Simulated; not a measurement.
**1 ML Co on W(110), 2 substrate layers: which magnetic order is lowest**

A self-consistent run ends on one state, which hangs on the start. Several orders of 1 ML Co on W(110), 2 substrate layers are therefore started and their energies compared.

Calculated with an electronic-structure code; PBE; plane-wave spin-polarised DFT, collinear, PAW, self-consistent single point; PAW set soft_1.

## Step 1: Set-up

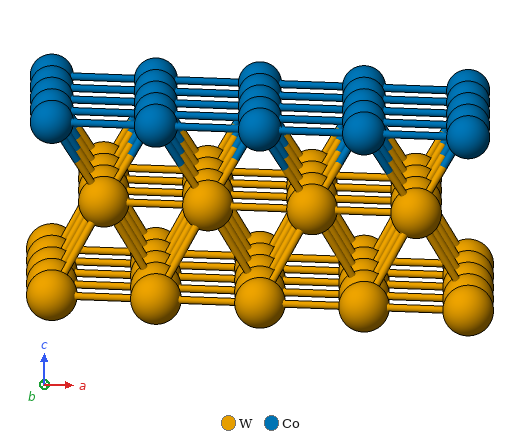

The cell as given, nearly edge on (tungsten orange, cobalt blue). 4×4×1 cells are drawn. Some periodic images of atoms are drawn too.

The cell holds 3 atoms: 2 W and 1 Co. Cell: a = 2.741 Å, b = 2.741 Å, c = 18.326 Å, α = 90.0°, β = 90.0°, γ = 109.5°. pseudomorphic film on the measured substrate lattice, hard-sphere layer spacings, unrelaxed, 14 A of vacuum. Vacuum lies along c.

## Step 2: Run 1 (ferro +)

The first start has every moment pointing the same way.

input.yaml reads:

```yaml
crystal:
  lattice:
    - [1.582345, -2.237774, 0.0]
    - [1.582345, 2.237774, 0.0]
    - [0.0, 0.0, 18.326415]
  atoms:
    - { symbol: W, position: [0.0, 0.0, 0.381962] }
    - { symbol: W, position: [0.5, 0.5, 0.504069] }
    - { symbol: Co, position: [0.0, 0.0, 0.618038], spin: 2.0 }
magnetization:
  spin_polarized: true
kpoints:
  mp_grid: { grid: [14, 14, 1] }
hamiltonian:
  xc: pbe
  pseudopotentials: { kind: paw, paw: { folder: soft_1 } }
scf:
  occupations: { method: fermi_dirac, width: 0.1 }
  lower_state_search: "off"
checkpoint:
  write: ground.run
  compress: false
  write_wavefunctions: false
  write_every: 100000
output:
  write_density: true
  write_potential: true
  elf: true
  volumetric_format: npy
```

Launch:

```bash
> dft run input.yaml --threads 4 --pin off --max-ram 8192MiB --backend cpu --events-out ev --progress --plain --runs-dir out
```

Numbers of over 12 decimals in the logs are rounded to 6 here.

The log of the run:

```text
Engine: dft, aarch64-unknown-linux-gnu
Pseudopotentials: kind: paw
Pseudopotential: W, paw, valence charge 14, recommended cutoff 420 eV (normal), soft_1/W.paw
Pseudopotential: Co, paw, valence charge 17, recommended cutoff 420 eV (normal), soft_1/Co.paw
Functional definition: PBE
  parameter kappa = 0.804
  parameter beta = 0.066725
  exchange = pbe_x(kappa = kappa, mu = beta*pi^2/3)
  correlation = pbe_c(beta = beta)
Crystal: 3 atoms, lattice volume = 129.785 Å³
Basis set: ecut = 420 eV, 2595 PW (Γ)
Bands: 29, of which v1, the nominal top of the filled ones, is band 23 counted from 1 (22 counted from 0)
Symmetry: 4 space group operations
Space group: Cmm2 (ITA 35), of the structure as read, at distance tolerance 5.1e-5 Å
Magnetic group: BNS 35.165 (UNI 263), of the structure as read, at distance tolerance 5.1e-5 Å
k-points: 57 of 196
Non-local potential: W, projectors of the file, l = 0: 3, l = 1: 2, l = 2: 2, l = 3: 1
Non-local potential: Co, projectors of the file, l = 0: 3, l = 1: 2, l = 2: 3, l = 3: 1
PAW form: soft (Blöchl's): semilocal exchange-correlation on the pseudo side does not see the compensation charge
PAW one-centre angular grid: W, 590 points (default); XC on 64 Gauss nodes
PAW one-centre angular grid: Co, 590 points (default); XC on 64 Gauss nodes
Initial density: superposition of atomic densities (neutral atoms: chi_scale 0, normalization atom)
Starting moments: Σ|m| = 2 μB on 1 of 3 sites
Initial wavefunctions: pseudopotential atomic-orbital guess
Functional: x = pbe(κ = 0.804, μ = 0.219515), c = pbe(β = 0.066725)
SCF iter   1: F=—  HF=-25896.998460 eV  |F-HF|=—  |Δ(HF+E_count)|=         —  Δρ=1.05e-1 (↑2.77e-2 ↓1.05e-1)  dr2=4.97e1  dr2_m=2.18e0  M=0.795 μB ∫|m|=0.892 μB  β_m=0.30  ethr=3.10e-3  ⟨swp⟩=7.9  Hψ=16017  notcnv=0
preconditioner: auto → LDOS  [metal: Δε(μ)=0.002 eV  Ē_g=5.199 eV  σ=0.100 eV  W_gap=0.00  n_scr=12 (ndim 8)  ℏωp=14.9 eV  f_vac=0.549  D(μ)=3.13/eV (n_scr^D=12)]
spin=Collinear: LDOS preconditioning applied to the charge; magnetization (m = ρ↑ − ρ↓) channel mixes plain (no charge-response kernel on spin).
SCF iter   2: F=—  HF=-25895.775312 eV  |F-HF|=—  |Δ(HF+E_count)|=    1.22e0  Δρ=6.57e-2 (↑2.06e-2 ↓6.57e-2)  dr2=2.76e1  dr2_m=7.40e-1  M=0.848 μB ∫|m|=0.973 μB  β_m=0.30  ethr=3.10e-3  ⟨swp⟩=2.4  Hψ=6074  notcnv=0  defer=3
SCF iter   3: F=—  HF=-25895.091735 eV  |F-HF|=—  |Δ(HF+E_count)|=   6.84e-1  Δρ=1.03e-2 (↑1.03e-2 ↓1.03e-2)  dr2=2.66e0  dr2_m=1.07e-2  M=1.223 μB ∫|m|=1.380 μB  β_m=1.00  ethr=3.10e-3  ⟨swp⟩=4.4  Hψ=7463  notcnv=0  defer=3
SCF iter   4: F=—  HF=-25895.072495 eV  |F-HF|=—  |Δ(HF+E_count)|=   1.92e-2  Δρ=1.21e-2 (↑1.21e-2 ↓5.90e-3)  dr2=8.18e-1  dr2_m=1.72e-2  M=1.245 μB ∫|m|=1.473 μB  β_m=1.00  ethr=3.10e-3  ⟨swp⟩=2.1  Hψ=4674  notcnv=0  defer=2
SCF iter   5: F=—  HF=-25895.096623 eV  |F-HF|=—  |Δ(HF+E_count)|=   2.41e-2  Δρ=1.25e-2 (↑6.51e-3 ↓1.25e-2)  dr2=1.73e-1  dr2_m=1.02e-1  M=1.445 μB ∫|m|=1.696 μB  β_m=1.00  ethr=1.82e-3  ⟨swp⟩=2.0  Hψ=3714  notcnv=0
SCF iter   6: F=—  HF=-25895.088576 eV  |F-HF|=—  |Δ(HF+E_count)|=   8.05e-3  Δρ=5.48e-3 (↑1.24e-3 ↓5.48e-3)  dr2=8.65e-2  dr2_m=8.39e-3  M=1.509 μB ∫|m|=1.770 μB  β_m=1.00  ethr=3.85e-4  ⟨swp⟩=1.1  Hψ=3574  notcnv=0
SCF iter   7: F=—  HF=-25895.105510 eV  |F-HF|=—  |Δ(HF+E_count)|=   1.69e-2  Δρ=4.09e-3 (↑1.26e-3 ↓4.09e-3)  dr2=6.70e-2  dr2_m=3.46e-3  M=1.549 μB ∫|m|=1.816 μB  β_m=0.30  ethr=1.92e-4  ⟨swp⟩=1.1  Hψ=3639  notcnv=0
Mixer restart at iter 7: flushing history
spin-set hold released at iteration 7 (site moments contracting): the magnetisation degrees of freedom join the quasi-Newton model from the next iteration; the mixer history was flushed
SCF iter   8: F=—  HF=-25895.130469 eV  |F-HF|=—  |Δ(HF+E_count)|=   2.50e-2  Δρ=5.47e-3 (↑9.82e-4 ↓5.47e-3)  dr2=9.72e-2  dr2_m=9.64e-3  M=1.587 μB ∫|m|=1.858 μB  β_m=0.65  ethr=1.49e-4  ⟨swp⟩=1.1  Hψ=3426  notcnv=0
SCF iter   9: F=—  HF=-25895.151430 eV  |F-HF|=—  |Δ(HF+E_count)|=   2.10e-2  Δρ=7.05e-3 (↑1.42e-3 ↓7.05e-3)  dr2=1.40e-1  dr2_m=1.97e-2  M=1.634 μB ∫|m|=1.909 μB  β_m=0.82  ethr=1.49e-4  ⟨swp⟩=1.3  Hψ=3412  notcnv=0
SCF iter  10: F=—  HF=-25895.159618 eV  |F-HF|=—  |Δ(HF+E_count)|=   8.19e-3  Δρ=2.67e-3 (↑1.39e-3 ↓2.67e-3)  dr2=1.24e-2  dr2_m=3.83e-3  M=1.658 μB ∫|m|=1.935 μB  β_m=0.72  ethr=1.49e-4  ⟨swp⟩=1.9  Hψ=4311  notcnv=0
SCF iter  11: F=—  HF=-25895.159410 eV  |F-HF|=—  |Δ(HF+E_count)|=   2.08e-4  Δρ=1.30e-3 (↑4.90e-4 ↓1.30e-3)  dr2=2.04e-3  dr2_m=7.84e-4  M=1.697 μB ∫|m|=1.987 μB  β_m=0.73  ethr=2.76e-5  ⟨swp⟩=2.3  Hψ=5419  notcnv=0
SCF iter  12: F=—  HF=-25895.160006 eV  |F-HF|=—  |Δ(HF+E_count)|=   5.96e-4  Δρ=2.84e-4 (↑2.84e-4 ↓1.98e-4)  dr2=1.96e-4  dr2_m=3.28e-5  M=1.692 μB ∫|m|=1.986 μB  β_m=0.71  ethr=4.53e-6  ⟨swp⟩=2.1  Hψ=4900  notcnv=0
SCF iter  13: F=—  HF=-25895.160096 eV  |F-HF|=—  |Δ(HF+E_count)|=   9.00e-5  Δρ=3.11e-4 (↑7.65e-5 ↓3.11e-4)  dr2=1.40e-4  dr2_m=2.23e-5  M=1.694 μB ∫|m|=1.990 μB  β_m=0.68  ethr=4.36e-7  ⟨swp⟩=2.4  Hψ=6020  notcnv=0
SCF iter  14: F=—  HF=-25895.160101 eV  |F-HF|=—  |Δ(HF+E_count)|=   4.45e-6  Δρ=7.13e-5 (↑2.95e-5 ↓7.13e-5)  dr2=9.56e-6  dr2_m=1.95e-6  M=1.692 μB ∫|m|=1.990 μB  β_m=0.72  ethr=3.11e-7  ⟨swp⟩=2.0  Hψ=4019  notcnv=0
SCF iter  15: F=—  HF=-25895.160108 eV  |F-HF|=—  |Δ(HF+E_count)|=   6.89e-6  Δρ=1.74e-5 (↑8.97e-6 ↓1.74e-5)  dr2=1.35e-6  dr2_m=1.60e-7  M=1.692 μB ∫|m|=1.990 μB  β_m=0.75  ethr=2.12e-8  ⟨swp⟩=2.1  Hψ=4685  notcnv=0
SCF iter  16: F=—  HF=-25895.160108 eV  |F-HF|=—  |Δ(HF+E_count)|=   3.53e-7  Δρ=1.04e-5 (↑4.63e-6 ↓1.04e-5)  dr2=3.68e-7  dr2_m=2.89e-8  M=1.692 μB ∫|m|=1.990 μB  β_m=0.81  ethr=3.01e-9  ⟨swp⟩=2.0  Hψ=4684  notcnv=0
SCF iter  17: F=-25895.160108 eV  HF=-25895.160108 eV  |F-HF|=6.78e-9  |Δ(HF+E_count)|=   4.56e-8  Δρ=1.76e-6 (↑1.07e-6 ↓1.76e-6)  dr2=1.34e-8  dr2_m=1.35e-9  M=1.692 μB ∫|m|=1.991 μB  ethr=2.22e-10  ⟨swp⟩=3.2  Hψ=11323  notcnv=0
SCF 1 converged in 17 iterations: F = -25895.160108 eV  dr2 = 1.34e-8
  greatest PAW one-centre occupation: 1.001 electrons in one spin orbital (limit 2), on the Co atom at site 2 (counted from 0), in its partial waves of l = 1
WARN: The output density's exchange-correlation potential varies sharply where the density is thin. Do not read a vacuum level from v_tot or v_xc, or from such a field of the output density. On a cell that repeats whose density bears no net charge and no dipole along the vacuum's axis use v_es (v_loc + v_h of the components); under efield.dipole_correction with no amplitude use v_es + v_field, which holds any externa [...]
SCF converged after 17 iterations
Magnetization: 1.6923 μB (23.3461 up, 21.6539 down)
Absolute magnetization: 1.9926 μB (∫|ρ↑−ρ↓|, with the PAW one-centre terms)
Spin contamination: 0.1770 ħ² per cell (⟨S²⟩ above its minimum at these occupations)
Per-site moments (μB) at R_I (Å): [(-0.019106, 1.130540), (0.027178, 1.080895), (1.753341, 1.080895)]
Free energy (F): -25895.160108 eV
Harris-Foulkes:  -25895.160108 eV  (|F-HF|=6.78e-9)
Internal energy: -25895.038690 eV  (E = F + TS)
E sigma→0 (E₀):  -25895.099399 eV
Entropy (-TS):   -0.121418 eV (-40.473 meV/atom)
Fermi energy:    4.023451 eV
--- Per-component energies (eV) ---
  E_band       = -1163.829818
  E_kinetic    = 1125.822519
  E_local      = -38222.397275  (includes V_loc(G=0)·N_el)
  E_nonlocal   = 387.410191
  E_hartree    = 18501.074639
  E_xc         = -621.423762
  E_vxc        = -572.987243  (∫ρ·V_xc dr)
  E_paw        = -18729.763197  (= ΣΔE_a)
  E_vpaw       = -883.840293  (= ΣTr[D̂ρ^β])
  E_aug_tail   = 0.000281  (compensation charges beyond the density's cutoff)
  E_ewald      = 11664.237915
  E_smearing   = -0.121418  (= −TS)
  E_closure    = 0.000000  (closes the sum)
  Σ components = -25895.160108   (vs F -25895.160108, Δ=0.00e0)
--- Band table (eV; the first three rows and the last of 114) ---
  k-point 0 ↑: bands = [... 19 lower, 2.1893, 2.3808, 2.4853, 2.8888, 3.6369, 4.6702, 4.8024, 5.9083, ... 2 higher]
  k-point 1 ↑: bands = [... 19 lower, 2.1636, 2.3160, 2.5491, 2.9428, 3.4855, 4.5317, 4.9806, 5.8559, ... 2 higher]
  k-point 2 ↑: bands = [... 19 lower, 2.0951, 2.2257, 2.6009, 3.0745, 3.2008, 4.3668, 5.3969, 5.8155, ... 2 higher]
  k-point 56 ↓: bands = [... 19 lower, 4.0775, 4.0905, 4.7613, 5.3404, 5.9365, 6.4144, 6.5465, 9.5397, ... 2 higher]
```

It took 18 s on 4 threads of Arm Neoverse V2, shared host; peak memory 0.71 GiB; 69 s of CPU time.

Reading the cycles: dr2 is the Hartree energy of the density residual (eV), the measure of convergence; HF is the Harris–Foulkes estimate of the energy, which meets the free energy F at convergence.

Site moment by atom:

| atom | site moment (μB) |
| --- | --- |
| W1 | -0.02 |
| W2 | 0.03 |
| Co3 | 1.75 |

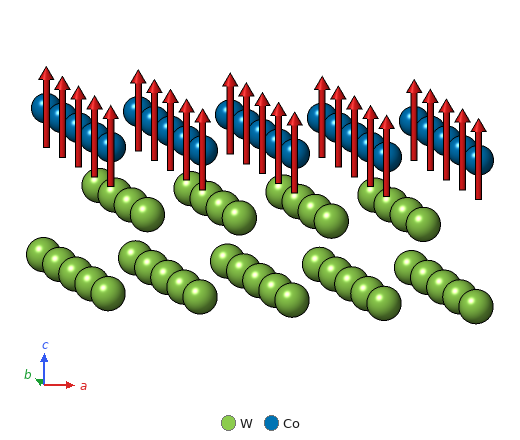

Site moment as arrows, the longest 1.75 μB. Up and down stand for the sign. Arrows give size and sign along the axis of quantisation, drawn up and down the page. 4×4×1 cells are drawn. Some periodic images of atoms are drawn too.

The run ends ferromagnetic, with moments up to 1.75 μB.

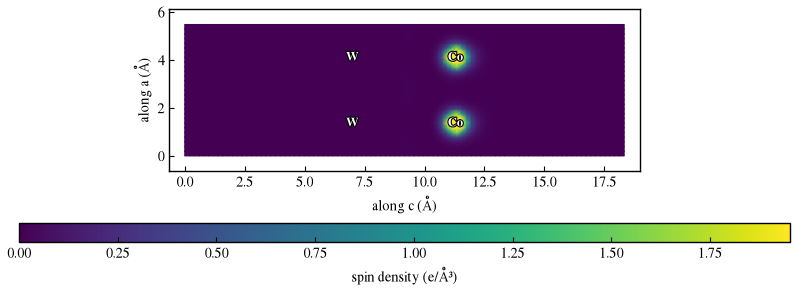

Spin density in the ca plane at fractional y = 0.000, with atoms of W and Co within 0.2 Å of it. The map starts off the cell's origin, so that atoms lie inside it.

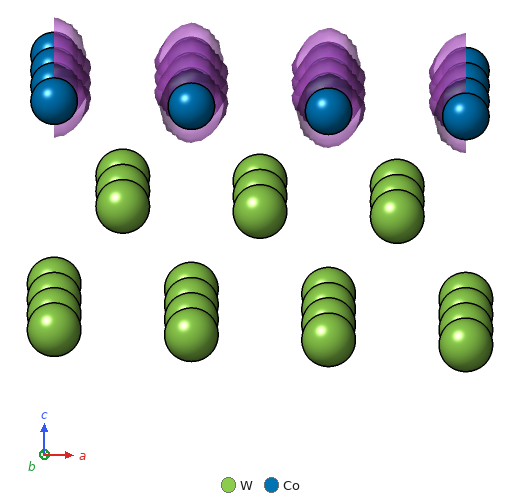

Surface of spin density = 0.33 e/Å³, which holds about 70 % of the integral of its size. 3×3×1 cells are drawn.

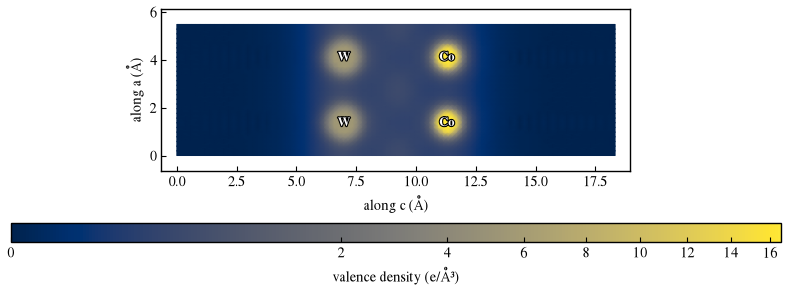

Valence density in the ca plane at fractional y = 0.000, with atoms of W and Co within 0.2 Å of it. It is the smooth field of the valence electrons, not physical close to the nuclei. The map starts off the cell's origin, so that atoms lie inside it. The colour scale is stretched toward low values.

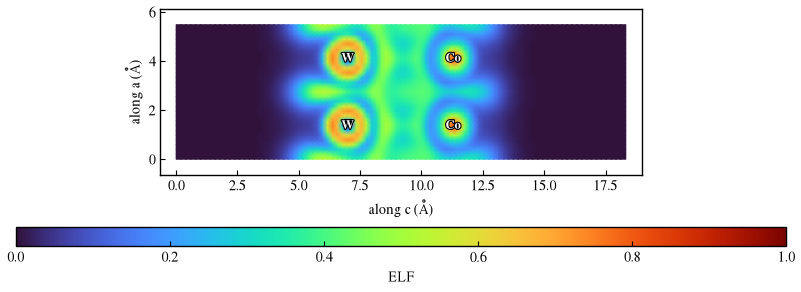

ELF in the ca plane at fractional y = 0.000, with atoms of W and Co within 0.2 Å of it. It is the smooth field of the valence electrons, not physical close to the nuclei. The map starts off the cell's origin, so that atoms lie inside it.

(Continued in part 2 of 2.)

[Logs and program files are shortened in this print: banners, set-up blocks, solver, clock and traceback lines can be left out without a mark of their own.]

[Logs are printed without paths, hosts, clocks, repeated set-up lines and the standing remarks that a program may print on its own settings, such as how far it seeks lower states.]

[Hosts, paths, dates, database ids (printed as entryN), source tags and the programs' standing remarks are cut or masked in the printed files.]

[Where a cell is said to come from a database of computed structures, the database is the Materials Project.]
